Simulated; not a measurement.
# NaSc3: a trial structure relaxed

Where does NaSc3 go from the start given, TiAl3 (D0_22) type (I4/mmm, No. 139)?

Computed with an electronic-structure code (DFT PBE, scalar-relativistic, plane waves, PAW, unless a step's input says otherwise).

**1. The system as given**

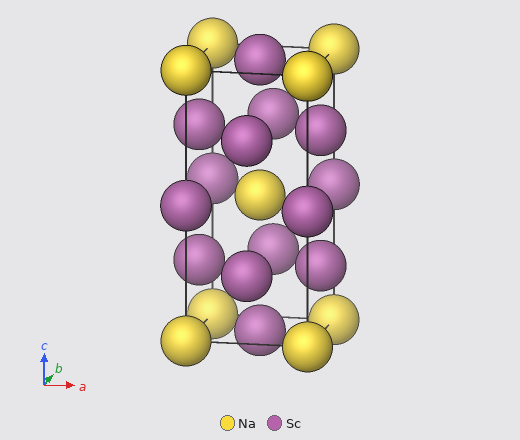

Start, viewed slightly off an axis; sodium yellow, scandium pink. Atoms on the faces are drawn again on the opposite ones. The cell drawn here is the conventional one.

As a file:

```xyz
4
Lattice="-2.0675 2.0675 4.6184 2.0675 -2.0675 4.6184 2.0675 2.0675 -4.6184" Properties=species:S:1:pos:R:3 pbc="T T T"
Na    0.0000    0.0000    0.0000
Sc    0.0000    0.0000    4.6184
Sc    2.0675    0.0000    2.3092
Sc    0.0000    2.0675    2.3092
```

**2. Probe: one point at the start**

The input, input.yaml:

```yaml
crystal:
  lattice:
    - [-2.0675475375, 2.0675475375, 4.618417876]
    - [2.0675475375, -2.0675475375, 4.618417876]
    - [2.0675475375, 2.0675475375, -4.618417876]
  atoms:
    - { symbol: Na, position: [0.0, 0.0, 0.0] }
    - { symbol: Sc, position: [0.5, 0.5, 0.0] }
    - { symbol: Sc, position: [0.25, 0.75, 0.5] }
    - { symbol: Sc, position: [0.75, 0.25, 0.5] }
basis:
  ecutwfc: 420
kpoints:
  mp_grid: { grid: [6, 6, 6] }
hamiltonian:
  xc: pbe
scf:
  occupations: { method: gaussian, width: 0.1 }
  lower_state_search: "off"
output:
  forces: true
  stress: true
  eigenvalues: true
```

The run is started by

```console
$ dft run input.yaml --threads 1 --pin off --max-ram 2560MiB --backend cpu --events-out ev --progress --plain --runs-dir out
```

The log of the run (excerpt; [...] marks lines left out):

```text
[...]
SCF converged after 7 iterations
Free energy (F): -7891.236891 eV
[...]
E sigma→0 (E₀):  -7891.221159 eV
Entropy (-TS):   -0.031465 eV (-7.866 meV/atom)
Fermi energy:    10.408488 eV
[...]
--- Forces (eV/Å), atoms counted from 1 ---
  atom   1  Na     0.00000000     0.00000000     0.00000000
  atom   2  Sc     0.00000000     0.00000000     0.00000000
  atom   3  Sc     0.00000000     0.00000000     0.00000000
  atom   4  Sc     0.00000000     0.00000000     0.00000000
[...]
--- Stress (GPa, compression-positive) ---
       15.894789       0.000000       0.000000
        0.000000      15.894789       0.000000
       -0.000000      -0.000000      17.277512
  P = ⅓ Tr σ = 16.3557 GPa (163.557 kbar)
--- Band table (eV; the first three rows and the last of 30) ---
  k-point 0: bands = ["-41.2859", "-38.7515", "-38.6286", "-38.5132", "-17.5775", "-17.5498", "-17.5498", "-17.4587", "-17.4587", "-17.1900", "-17.0699", "-17.0296", "-17.0296", "-13.2497", "-13.2497", "-13.2181", "5.0768", "8.8853", "9.1013", "10.1142", "10.5850", "10.7599", "10.7599", [...]
[...]
```

Run time: 1.8 s. Hardware: 1 thread of Intel Xeon 6975P-C (Granite Rapids), shared host; peak memory 0.41 GiB.

From the probe: pressure 16.4 GPa, largest force 0.00 eV/Å, gap on this mesh none (metal). Stress or forces are large, so a loose relaxation on a coarse mesh comes first.

**3. A loose first relaxation**

input.yaml, as its differences from that of step 2:

```diff
@@ -23 +23,6 @@
   eigenvalues: true
+relax:
+  adjacent_minimum: "off"
+  f_tol: 0.04
+  max_steps: 70
+  cell: { stress_tol: 0.4 }
```

The run is started by

```console
$ dft run input.yaml --threads 1 --pin off --max-ram 2560MiB --backend cpu --events-out ev --progress --plain --runs-dir out
```

The log of the run:

```text
Warning: RAYON_NUM_THREADS=1 ignored (pool sized by the plan → 1); use --threads N
Engine: dft, x86_64-unknown-linux-gnu
Pseudopotentials: kind: paw
Pseudopotential: Na, paw, valence charge 9, recommended cutoff 420 eV (normal), Na.paw
Pseudopotential: Sc, paw, valence charge 11, recommended cutoff 420 eV (normal), Sc.paw
Functional definition: PBE
  parameter kappa = 0.804
  parameter beta = 0.06672455060314922
  exchange = pbe_x(kappa = kappa, mu = beta*pi^2/3)
  correlation = pbe_c(beta = beta)
Crystal: 4 atoms, lattice volume = 78.970 Å³
Basis set: ecut = 420 eV, 1555 PW (Γ), exchange–correlation on 80×80×80 points (8 copies of the dense FFT grid, shifted against one another)
Bands: 26, of which v1, the nominal top of the filled ones, is band 21 counted from 1 (20 counted from 0)
Symmetry: 16 space group operations
Space group: I4/mmm (ITA 139), of the structure as read, at distance tolerance 4.3e-5 Å
k-points: 30 of 216
Non-local potential: Na, projectors of the file, l = 0: 3, l = 1: 2, l = 2: 1
Non-local potential: Sc, projectors of the file, l = 0: 3, l = 1: 2, l = 2: 3, l = 3: 1
PAW form: soft (Blöchl's): semilocal exchange-correlation on the pseudo side does not see the compensation charge
PAW one-centre angular grid: Na, 110 points (default); XC on 64 Gauss nodes
PAW one-centre angular grid: Sc, 590 points (default); XC on 64 Gauss nodes
Initial density: superposition of atomic densities (neutral atoms: chi_scale 0, normalization atom), corrected by the library's trained network
Initial wavefunctions: pseudopotential atomic-orbital guess
Functional: x = pbe(κ = 0.804, μ = 0.2195149727645171), c = pbe(β = 0.06672455060314922)
SCF iter   1: F=—  HF=-7891.250214 eV  |F-HF|=—  |Δ(HF+E_count)|=         —  Δρ=7.37e-3  dr2=9.31e-2  ethr=1.77e-3  ⟨swp⟩=4.0  Hψ=2791  notcnv=0
preconditioner: auto → Kerker (q_TF=auto, 2.456 Å⁻¹)  [metal: Δε(μ)=0.011 eV  Ē_g=2.264 eV  σ=0.100 eV  W_gap=0.06  n_scr=14 (ndim 8)  ℏωp=13.2 eV  f_vac=0.000  D(μ)=6.17/eV (n_scr^D=76)]
SCF iter   2: F=—  HF=-7891.239554 eV  |F-HF|=—  |Δ(HF+E_count)|=   1.07e-2  Δρ=2.92e-3  dr2=1.55e-2  ethr=2.22e-4  ⟨swp⟩=1.3  Hψ=1032  notcnv=0
SCF iter   3: F=—  HF=-7891.237263 eV  |F-HF|=—  |Δ(HF+E_count)|=   2.29e-3  Δρ=7.63e-4  dr2=1.10e-3  ethr=3.68e-5  ⟨swp⟩=2.0  Hψ=900  notcnv=0
SCF iter   4: F=—  HF=-7891.236919 eV  |F-HF|=—  |Δ(HF+E_count)|=   3.44e-4  Δρ=2.27e-4  dr2=6.80e-5  ethr=2.63e-6  ⟨swp⟩=2.0  Hψ=925  notcnv=0
SCF iter   5: F=—  HF=-7891.236894 eV  |F-HF|=—  |Δ(HF+E_count)|=   2.54e-5  Δρ=7.94e-5  dr2=6.14e-6  ethr=1.62e-7  ⟨swp⟩=2.1  Hψ=1411  notcnv=0  defer=1
SCF iter   6: F=—  HF=-7891.236892 eV  |F-HF|=—  |Δ(HF+E_count)|=   2.08e-6  Δρ=3.07e-5  dr2=6.35e-7  ethr=1.46e-8  ⟨swp⟩=2.0  Hψ=1371  notcnv=0  defer=1
SCF iter   7: F=-7891.236891 eV  HF=-7891.236891 eV  |F-HF|=6.14e-8  |Δ(HF+E_count)|=   1.01e-7  Δρ=8.44e-6  dr2=7.50e-8  ethr=2.38e-10  ⟨swp⟩=5.2  Hψ=2751  notcnv=0
SCF 1 converged in 7 iterations: F = -7891.236891 eV  dr2 = 7.50e-8
relax step   1: F+E_penalty+E_count = -7891.23689142 eV  Δ(F+E_penalty+E_count) = +0.000e0 eV  max|allowed force component| = 3.786e-29 eV/Å  Δτ_max = 0.0000 Å  P = +16.356 GPa  Ω = 78.970 Å³  (7 SCF iters, dr2 threshold 1.00e-7 eV, accepted)
Crystal: 4 atoms, lattice volume = 89.960 Å³
Basis set: ecut = 420 eV, 1745 PW (Γ), exchange–correlation on 80×80×80 points (8 copies of the dense FFT grid, shifted against one another)
Initial density: handed on by an earlier stage of this run
Initial wavefunctions: those handed on with the density
iter 1 solved again at ethr=1.10e-4 eV; its pass at ethr=3.10e-3 eV (dr2=4.61e-2 eV) is discarded
SCF iter   1: F=—  HF=-7892.023426 eV  |F-HF|=—  |Δ(HF+E_count)|=         —  Δρ=3.92e-3  dr2=4.55e-2  ethr=1.10e-4  ⟨swp⟩=1.0  Hψ=4263  notcnv=0
preconditioner: auto → Kerker (q_TF=auto, 2.403 Å⁻¹)  [metal: Δε(μ)=0.020 eV  Ē_g=2.140 eV  σ=0.100 eV  W_gap=0.11  n_scr=14 (ndim 8)  ℏωp=12.4 eV  f_vac=0.000  D(μ)=6.71/eV (n_scr^D=76)]
SCF iter   2: F=—  HF=-7892.017477 eV  |F-HF|=—  |Δ(HF+E_count)|=   5.95e-3  Δρ=2.27e-3  dr2=1.52e-2  ethr=1.08e-4  ⟨swp⟩=1.9  Hψ=837  notcnv=0
SCF iter   3: F=—  HF=-7892.013884 eV  |F-HF|=—  |Δ(HF+E_count)|=   3.59e-3  Δρ=1.82e-3  dr2=8.62e-3  ethr=3.63e-5  ⟨swp⟩=2.0  Hψ=985  notcnv=0
SCF iter   4: F=—  HF=-7892.012313 eV  |F-HF|=—  |Δ(HF+E_count)|=   1.57e-3  Δρ=6.17e-4  dr2=6.93e-4  ethr=2.05e-5  ⟨swp⟩=2.0  Hψ=900  notcnv=0
SCF iter   5: F=—  HF=-7892.012099 eV  |F-HF|=—  |Δ(HF+E_count)|=   2.14e-4  Δρ=2.01e-4  dr2=4.23e-5  ethr=1.65e-6  ⟨swp⟩=2.0  Hψ=931  notcnv=0
SCF iter   6: F=—  HF=-7892.012092 eV  |F-HF|=—  |Δ(HF+E_count)|=   6.92e-6  Δρ=5.33e-5  dr2=2.85e-6  ethr=1.01e-7  ⟨swp⟩=2.0  Hψ=1407  notcnv=0
SCF iter   7: F=-7892.012091 eV  HF=-7892.012091 eV  |F-HF|=1.39e-7  |Δ(HF+E_count)|=   7.09e-7  Δρ=1.57e-5  dr2=1.99e-7  ethr=9.52e-10  ⟨swp⟩=3.2  Hψ=3183  notcnv=0
SCF 2 converged in 7 iterations: F = -7892.012091 eV  dr2 = 1.99e-7
relax step   2: F+E_penalty+E_count = -7892.01209077 eV  Δ(F+E_penalty+E_count) = -7.752e-1 eV  max|allowed force component| = 2.602e-18 eV/Å  Δτ_max = 0.0000 Å  P = +6.977 GPa  Ω = 89.960 Å³  energy of the carried Pulay correction = -1.677e-3 eV  (7 SCF iters, dr2 threshold 4.00e-7 eV, accepted)
Crystal: 4 atoms, lattice volume = 100.310 Å³
Basis set: ecut = 420 eV, 1977 PW (Γ), exchange–correlation on 80×80×80 points (8 copies of the dense FFT grid, shifted against one another)
iter 1 solved again at ethr=4.54e-5 eV; its pass at ethr=3.10e-3 eV (dr2=1.91e-2 eV) is discarded
SCF iter   1: F=—  HF=-7892.272469 eV  |F-HF|=—  |Δ(HF+E_count)|=         —  Δρ=2.29e-3  dr2=1.87e-2  ethr=4.54e-5  ⟨swp⟩=1.0  Hψ=4381  notcnv=0
preconditioner: auto → Kerker (q_TF=auto, 2.360 Å⁻¹)  [metal: Δε(μ)=0.031 eV  Ē_g=1.996 eV  σ=0.100 eV  W_gap=0.17  n_scr=30 (ndim 8)  ℏωp=11.7 eV  f_vac=0.000  D(μ)=7.28/eV (n_scr^D=76)]
SCF iter   2: F=—  HF=-7892.270489 eV  |F-HF|=—  |Δ(HF+E_count)|=   1.98e-3  Δρ=1.40e-3  dr2=7.41e-3  ethr=4.45e-5  ⟨swp⟩=1.0  Hψ=781  notcnv=0
SCF iter   3: F=—  HF=-7892.268634 eV  |F-HF|=—  |Δ(HF+E_count)|=   1.85e-3  Δρ=4.60e-4  dr2=5.96e-4  ethr=1.77e-5  ⟨swp⟩=2.0  Hψ=918  notcnv=0
SCF iter   4: F=—  HF=-7892.268429 eV  |F-HF|=—  |Δ(HF+E_count)|=   2.05e-4  Δρ=1.58e-4  dr2=3.91e-5  ethr=1.42e-6  ⟨swp⟩=2.0  Hψ=932  notcnv=0
SCF iter   5: F=—  HF=-7892.268410 eV  |F-HF|=—  |Δ(HF+E_count)|=   1.87e-5  Δρ=4.79e-5  dr2=3.25e-6  ethr=9.31e-8  ⟨swp⟩=2.0  Hψ=902  notcnv=0
SCF iter   6: F=-7892.268409 eV  HF=-7892.268410 eV  |F-HF|=2.07e-7  |Δ(HF+E_count)|=   7.37e-7  Δρ=1.99e-5  dr2=2.26e-7  ethr=9.52e-10  ⟨swp⟩=5.9  Hψ=3527  notcnv=0
SCF 3 converged in 6 iterations: F = -7892.268409 eV  dr2 = 2.26e-7
relax step   3: F+E_penalty+E_count = -7892.26840933 eV  Δ(F+E_penalty+E_count) = -2.563e-1 eV  max|allowed force component| = 3.469e-18 eV/Å  Δτ_max = 0.0000 Å  P = +1.377 GPa  Ω = 100.310 Å³  energy of the carried Pulay correction = -2.972e-3 eV  (6 SCF iters, dr2 threshold 4.00e-7 eV, accepted)
Crystal: 4 atoms, lattice volume = 103.245 Å³
Basis set: ecut = 420 eV, 1993 PW (Γ), exchange–correlation on 80×80×80 points (8 copies of the dense FFT grid, shifted against one another)
iter 1 solved again at ethr=2.14e-6 eV; its pass at ethr=3.10e-3 eV (dr2=8.97e-4 eV) is discarded
SCF iter   1: F=—  HF=-7892.282492 eV  |F-HF|=—  |Δ(HF+E_count)|=         —  Δρ=5.25e-4  dr2=8.77e-4  ethr=2.14e-6  ⟨swp⟩=1.1  Hψ=4358  notcnv=0
preconditioner: auto → Kerker (q_TF=auto, 2.348 Å⁻¹)  [metal: Δε(μ)=0.021 eV  Ē_g=1.953 eV  σ=0.100 eV  W_gap=0.12  n_scr=30 (ndim 8)  ℏωp=11.6 eV  f_vac=0.000  D(μ)=7.70/eV (n_scr^D=92)]
SCF iter   2: F=—  HF=-7892.282418 eV  |F-HF|=—  |Δ(HF+E_count)|=   7.42e-5  Δρ=3.41e-4  dr2=3.61e-4  ethr=2.09e-6  ⟨swp⟩=1.0  Hψ=780  notcnv=0
SCF iter   3: F=—  HF=-7892.282346 eV  |F-HF|=—  |Δ(HF+E_count)|=   7.19e-5  Δρ=1.01e-4  dr2=2.42e-5  ethr=8.58e-7  ⟨swp⟩=2.0  Hψ=915  notcnv=0
SCF iter   4: F=—  HF=-7892.282339 eV  |F-HF|=—  |Δ(HF+E_count)|=   7.02e-6  Δρ=3.28e-5  dr2=2.10e-6  ethr=5.76e-8  ⟨swp⟩=2.0  Hψ=927  notcnv=0
iter 5 did not close the SCF: its close was put off for the readings that it lacked (scf_convergence_deferred on its scf_iter line)
SCF iter   5: F=-7892.282338 eV  HF=-7892.282338 eV  |F-HF|=8.88e-8  |Δ(HF+E_count)|=   6.40e-7  Δρ=1.47e-5  dr2=1.88e-7  ethr=5.01e-9  ⟨swp⟩=2.1  Hψ=1381  notcnv=0
SCF iter   6: F=-7892.282338 eV  HF=-7892.282338 eV  |F-HF|=1.49e-8  |Δ(HF+E_count)|=   5.65e-8  Δρ=4.36e-6  dr2=1.87e-8  ethr=4.49e-10  ⟨swp⟩=2.2  Hψ=2459  notcnv=0
SCF 4 converged in 6 iterations: F = -7892.282338 eV  dr2 = 1.87e-8
relax step   4: F+E_penalty+E_count = -7892.28233794 eV  Δ(F+E_penalty+E_count) = -1.393e-2 eV  max|allowed force component| = 1.030e-18 eV/Å  Δτ_max = 0.0000 Å  P = +0.178 GPa  Ω = 103.245 Å³  energy of the carried Pulay correction = -3.299e-3 eV  (6 SCF iters, dr2 threshold 4.00e-7 eV, accepted)
Basis set: ecut = 420 eV, 1993 PW (Γ), exchange–correlation on 90×90×90 points (8 copies of the dense FFT grid, shifted against one another)
Initial wavefunctions: pseudopotential atomic-orbital guess (no wavefunctions were taken with the density)
iter 1 solved again at ethr=7.60e-8 eV; its pass at ethr=3.10e-3 eV (dr2=3.19e-5 eV) is discarded
SCF iter   1: F=—  HF=-7892.286163 eV  |F-HF|=—  |Δ(HF+E_count)|=         —  Δρ=4.88e-4  dr2=1.55e-5  ethr=7.60e-8  ⟨swp⟩=3.1  Hψ=4772  notcnv=0
preconditioner: auto → Kerker (q_TF=auto, 2.348 Å⁻¹)  [metal: Δε(μ)=0.016 eV  Ē_g=1.951 eV  σ=0.100 eV  W_gap=0.09  n_scr=30 (ndim 8)  ℏωp=11.6 eV  f_vac=0.000  D(μ)=7.70/eV (n_scr^D=92)]
SCF iter   2: F=—  HF=-7892.286825 eV  |F-HF|=—  |Δ(HF+E_count)|=   6.62e-4  Δρ=2.42e-4  dr2=3.07e-6  ethr=3.70e-8  ⟨swp⟩=2.0  Hψ=1347  notcnv=0
SCF iter   3: F=—  HF=-7892.287150 eV  |F-HF|=—  |Δ(HF+E_count)|=   3.25e-4  Δρ=5.20e-5  dr2=2.09e-7  ethr=7.32e-9  ⟨swp⟩=2.0  Hψ=1148  notcnv=0
SCF iter   4: F=—  HF=-7892.287160 eV  |F-HF|=—  |Δ(HF+E_count)|=   9.81e-6  Δρ=3.84e-6  dr2=8.79e-9  ethr=4.98e-10  ⟨swp⟩=2.0  Hψ=1408  notcnv=0
iter 5 did not close the SCF: its close was put off for the readings that it lacked (scf_convergence_deferred on its scf_iter line)
SCF iter   5: F=-7892.287160 eV  HF=-7892.287160 eV  |F-HF|=1.46e-11  |Δ(HF+E_count)|=   2.87e-8  Δρ=5.28e-7  dr2=5.50e-10  ethr=2.09e-11  ⟨swp⟩=2.0  Hψ=981  notcnv=0
SCF iter   6: F=-7892.287160 eV  HF=-7892.287160 eV  |F-HF|=5.82e-11  |Δ(HF+E_count)|=  1.86e-10  Δρ=2.09e-7  dr2=1.17e-10  ethr=1.31e-12  ⟨swp⟩=2.0  Hψ=2305  notcnv=0
SCF 5 converged in 6 iterations: F = -7892.287160 eV  dr2 = 1.17e-10
relax step   5: F+E_penalty+E_count = -7892.28715998 eV  Δ(F+E_penalty+E_count) = -4.822e-3 eV  max|allowed force component| = 8.674e-19 eV/Å  Δτ_max = 0.0000 Å  P = +0.267 GPa  Ω = 103.245 Å³  stress off target by 3.32e-1 GPa  SCF on the basis re-selected at this cell (its energy is not comparable with the rows above)  (6 SCF iters)
basis re-selected at this cell: Δ(F+E_penalty+E_count) = -4.822e-3 eV, ΔP = +0.089 GPa vs the last step (what re-selecting the basis moved, of the pressure what is left beyond the Pulay correction that the steps carried, after the strain that the cell walked since its last selection, with what the two solves' SCF thresholds leave and, on support functions, any second-order correction that the steps lacked; it is no measure of the basis error at this ecutwfc). The dense FFT grid was sized anew with the basis: this SCF ran on 45×45×45 points, the steps before it on 40×40×40, so part of this shift can come from that change (see relax.cell in the input reference). This SCF's stress stands 3.32e-1 GPa from its target on what of the cell is left free (relax.cell.stress_tol is 4.00e-1 GPa) and its largest allowed force component is 8.67e-19 eV/Å (relax.f_tol is 4.00e-2 eV/Å): within both
SCF converged after 6 iterations
Free energy (F): -7892.287160 eV
Harris-Foulkes:  -7892.287160 eV  (|F-HF|=5.82e-11)
Internal energy: -7892.248669 eV  (E = F + TS)
E sigma→0 (E₀):  -7892.267914 eV
Entropy (-TS):   -0.038491 eV (-9.623 meV/atom)
Fermi energy:    7.445658 eV
--- Per-component energies (eV) ---
  E_band       = -754.881866
  E_kinetic    = 899.033520
  E_local      = -3934.713729  (includes V_loc(G=0)·N_el)
  E_nonlocal   = 366.682997
  E_hartree    = 1368.083680
  E_xc         = -349.446317
  E_vxc        = -434.148074  (∫ρ·V_xc dr)
  E_paw        = -3129.660354  (= ΣΔE_a)
  E_vpaw       = -387.903736  (= ΣTr[D̂ρ^β])
  E_aug_tail   = -0.000025  (compensation charges beyond the density's cutoff)
  E_ewald      = -3112.228441
  E_smearing   = -0.038491  (= −TS)
  E_closure    = 0.000000  (closes the sum)
  Σ components = -7892.287160   (vs F -7892.287160, Δ=0.00e0)
--- Forces (eV/Å), atoms counted from 1 ---
  atom   1  Na    -0.00000000     0.00000000     0.00000000
  atom   2  Sc     0.00000000     0.00000000     0.00000000
  atom   3  Sc    -0.00000000     0.00000000     0.00000000
  atom   4  Sc     0.00000000    -0.00000000     0.00000000
  max |Σ_I F_I| component: 2.17e-19 eV/Å
--- Stress (GPa, compression-positive) ---
        0.331902       0.000000       0.000000
        0.000000       0.331902      -0.000000
        0.000000       0.000000       0.137330
  P = ⅓ Tr σ = 0.2670 GPa (2.670 kbar)
--- Band table (eV; the first three rows and the last of 30) ---
  k-point 0: bands = ["-44.1741", "-42.4431", "-42.3175", "-42.2680", "-21.1071", "-21.1071", "-21.0415", "-21.0415", "-21.0410", "-20.8708", "-20.8374", "-20.8131", "-20.8131", "-16.1221", "-16.1221", "-16.0981", "2.6019", "6.3036", "6.5942", "7.3362", "7.6820", "7.7676", "7.7676", "8.2782", "8.2782", "8.3623"]
  k-point 1: bands = ["-44.1740", "-42.4424", "-42.3116", "-42.2744", "-21.1138", "-21.1079", "-21.0706", "-21.0067", "-20.9803", "-20.8790", "-20.8718", "-20.8436", "-20.8081", "-16.1241", "-16.1225", "-16.0982", "3.0673", "6.6331", "6.8061", "7.2272", "7.5102", "7.5120", "7.7074", "7.9378", "8.2868", "8.3553"]
  k-point 2: bands = ["-44.1739", "-42.4411", "-42.2996", "-42.2871", "-21.1275", "-21.1102", "-21.0982", "-21.0090", "-20.9590", "-20.8732", "-20.8653", "-20.8563", "-20.7983", "-16.1253", "-16.1234", "-16.0983", "4.3447", "6.4224", "6.6916", "7.3047", "7.3054", "7.5158", "7.5717", "7.6408", "8.2111", "8.7755"]
  k-point 29: bands = ["-44.1741", "-42.4409", "-42.3197", "-42.2680", "-21.1299", "-21.1299", "-21.0159", "-21.0159", "-20.9531", "-20.9277", "-20.8697", "-20.8157", "-20.8157", "-16.1219", "-16.1219", "-16.0994", "3.9567", "4.3755", "6.1746", "6.9256", "7.3258", "7.3258", "7.5184", "8.4748", "8.9943", "9.4878"]
--- Relaxed structure (4 steps of the walk, 4 accepted, 1 SCFs on fresh bases) ---
  F+E_penalty+E_count = -7892.28715998 eV   max|allowed force component| = 8.674e-19 eV/Å   (the final SCF, on the basis selected at the relaxed cell)
  cell:  # Å, volume = 103.2455 Å³
    - [-2.253825720277706, 2.253825720277706, 5.081247087828627]
    - [2.253825720277706, -2.253825720277706, 5.081247087828627]
    - [2.253825720277706, 2.253825720277706, -5.081247087828627]
  atoms:
    - { symbol: Na, position: [-2.103240137063549e-34, -7.663427995804841e-34, -5.596560541704986e-34] }
    - { symbol: Sc, position: [0.5, 0.5, -5.588538204945114e-34] }
    - { symbol: Sc, position: [0.24999999999999994, 0.7500000000000001, 0.5000000000000001] }
    - { symbol: Sc, position: [0.7500000000000001, 0.24999999999999994, 0.5000000000000001] }
```

Wall time 10 s (1 thread of Intel Xeon 6975P-C (Granite Rapids), shared host); peak memory 0.46 GiB.

Relaxation path:

```
step  energy from step 1 (eV/cell)  largest force component (eV/Å)  pressure (GPa)  volume (Å³)
   1                        0.0000                          0.0000           16.36        78.97
   2                       -0.7752                          0.0000            6.98        89.96
   3                       -1.0315                          0.0000            1.38       100.31
   4                       -1.0454                          0.0000            0.18       103.25
   5                       -1.0503                          0.0000            0.27       103.25
```

Step 1 is the start. Step 5 repeats the geometry before it on a plane-wave basis chosen anew for that cell, so its energy need not be comparable with the rows above.

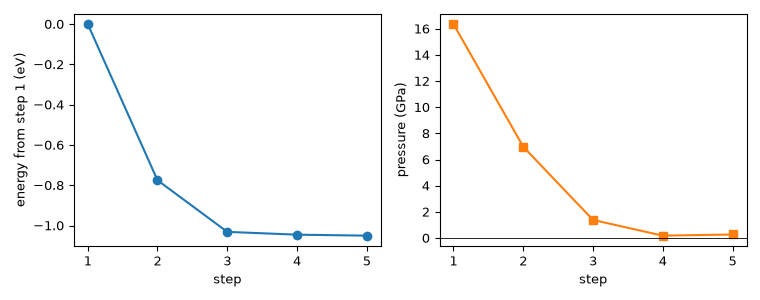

Energy and pressure along the relaxation.

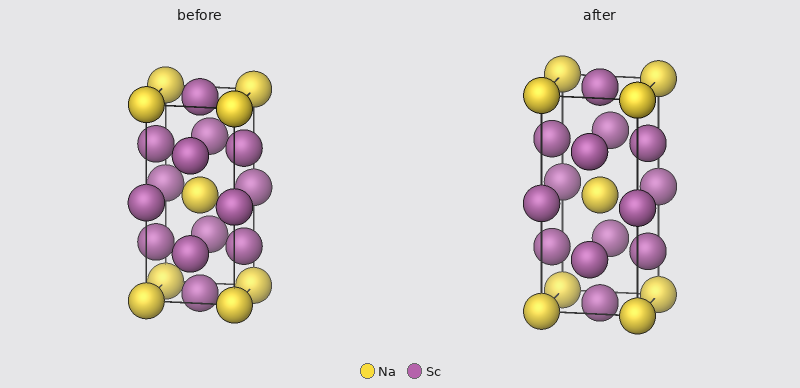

The structure before (left) and after (right) the relaxation, drawn at the same scale.

Lengths and angles in the start's conventional setting:

|  | before | after | change |
| --- | --- | --- | --- |
| a (Å) | 4.135 | 4.508 | +9.0 % |
| b (Å) | 4.135 | 4.508 | +9.0 % |
| c (Å) | 9.237 | 10.162 | +10.0 % |
| volume (Å³/atom) | 19.74 | 25.81 | +30.7 % |
| shortest distance (Å) | 2.924 | 3.187 | +9.0 % |
| space group (0.01 Å) | I4/mmm | I4/mmm | same |

The run keeps the 16 symmetry operations of the start, so it could not have lowered the symmetry.

(Continued in part 2 of 2.)
